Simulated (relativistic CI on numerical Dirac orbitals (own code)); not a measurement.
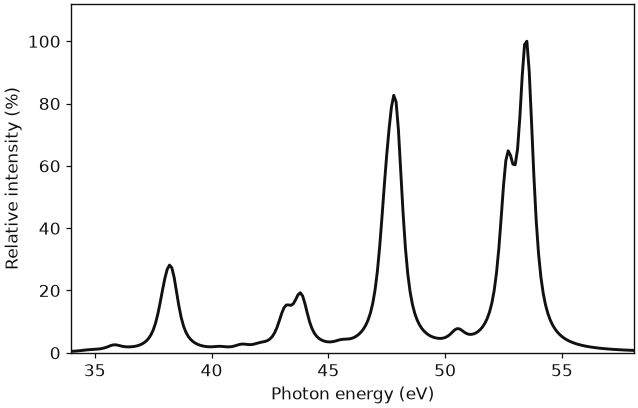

O₂,₃ X-ray absorption of Ta VI (Ta⁵⁺), [Xe] 4f¹⁴, in a field of D4h symmetry with 10Dq = 47,900, Ds = 1,820, Dt = 300 cm⁻¹. Multiplet model: relativistic Dirac–Coulomb–Breit theory, one configuration a step, Slater integrals scaled by 0.7, 10 K, Voigt broadening (Lorentzian 0.6 eV, Gaussian 0.3 eV full widths), computed with a radial Dirac CI code.

What does the spectrum show?

Answer. The main maxima lie at 38.2 eV (28), 43.8 eV (19), 47.8 eV (83), 50.5 eV (8), 52.7 eV (65) and 53.5 eV (100), heights in % of the largest; the centroid is at 48.8 eV. The ground state has S = 0.00.

Known limits: free-ion energies, so absolute edge positions are off by a few eV from solids; core and valence shell share one n, so the strongest features autoionise and are far broader and can lie several eV off in experiment.
